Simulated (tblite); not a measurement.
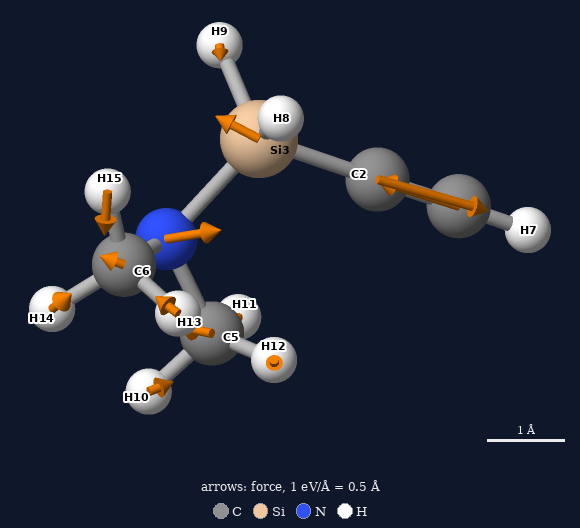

Starting geometry of C$_{4}$H$_{9}$NSi with the computed forces as orange arrows. The picture is a ball-and-stick view, seen at a tilt.

Method: GFN2-xTB geometry optimisation, gas phase in tblite. 

### Is this structure relaxed? If not, where do the atoms go?

It isn't relaxed: the largest force vector, on a C atom, is 3.30 eV/Å. The final displacements have little in common with the starting forces (cosine between the two patterns 0.22). The energy falls by 0.549 eV in 93 geometry steps. The atom that moves furthest after the best rigid fit is an H atom (1.03 Å). By element the largest moves are H 1.03 Å, N 0.78 Å, C 0.30 Å, Si 0.06 Å. Near-neighbour distances that change, for instance: N–Si 1.780 → 1.721 Å, C–H 1.128 → 1.087 Å, C–Si 1.817 → 1.851 Å, C–C 1.226 → 1.202 Å. Bond angles that change, for instance: Si–N–C 110.0° → 121.2°, Si–N–C 111.8° → 122.0°, N–Si–H 108.8° → 116.3°. The run took 3.3 s on 1 thread of Intel(R) Xeon(R) Processor @ 2.50GHz (shared host).
